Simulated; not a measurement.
Ligand exchange: C2H6AlBr + SiH(CH3)2Br → C3H9Al + SiH(CH3)Br2

Species: C2H6AlBr `C[CH2][AlH][Br]`, singlet; SiH(CH3)2Br, singlet; C3H9Al `C[CH2][AlH][CH3]`, singlet; SiH(CH3)Br2, singlet. The partners trade Br for CH3: Al–Br and Si–CH3 bonds give way to Al–CH3 and Si–Br.

Shapes, held fixed at every level: PBE0-D4/def2-TZVP. Flexible molecules stand in one conformer, not always the lowest. Programs: an electronic-structure code. The zero-point and thermal change to 298 K, harmonic and unscaled (PBE0-D4/def2-TZVP), is -3.3 kJ/mol.

| level | kind | ΔH(298 K) (kJ/mol) | less CCSD(T)/def2-TZVPP |
| --- | --- | --- | --- |
| PBE-D4/def2-TZVPP | GGA | +76.4 | -8.7 |
| r2SCAN-D4/def2-TZVPP | meta-GGA | +82.7 | -2.4 |
| wB97M-V/def2-TZVPP | range-separated hybrid | +82.1 | -3.0 |
| wB97X-V/def2-TZVPP | range-separated hybrid | +83.2 | -1.9 |
| B2PLYP/def2-TZVPP | double hybrid | +83.2 | -1.9 |
| CCSD(T)/def2-SVP | coupled cluster or CI | +90.8 | +5.7 |
| CCSD/def2-SVP | coupled cluster or CI | +91.8 | +6.7 |
| CCSD(T)/def2-TZVPP | coupled cluster or CI | +85.1 | 0.0 |

The highest level, CCSD(T)/def2-TZVPP, gives ΔH(298 K) = +85.1 kJ/mol; the levels span +76.4 to +91.8. The column of differences is taken from that level and isn't an error. No measured value is set beside it here. Relativity is left out for Br. Outer-core shells of Br are correlated in most correlated rows, in sets that cover them unevenly.

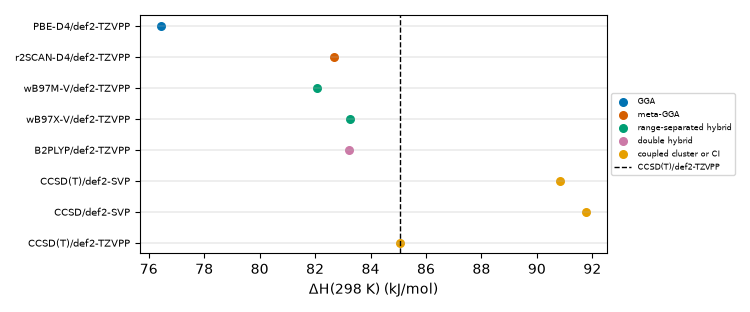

The values of the table, level by level.

Timing: 32 timed runs behind this (inputs of 8 to 13 atoms) took 1.4 s to 5.3 min of wall time each (median 5.8 s), on 4 threads of Intel Xeon at 2.6 GHz or Intel Xeon at 2.8 GHz (where recorded). For example: PBE-D4/def2-TZVPP single point (4 runs), 1.4 to 4.1 s each; PBE0-D4/def2-TZVP vibrational analysis (4 runs), 74 s to 4.1 min each. The times give a sense of scale, and aren't a controlled comparison. Some hosts were shared with other jobs. The program was a development build.
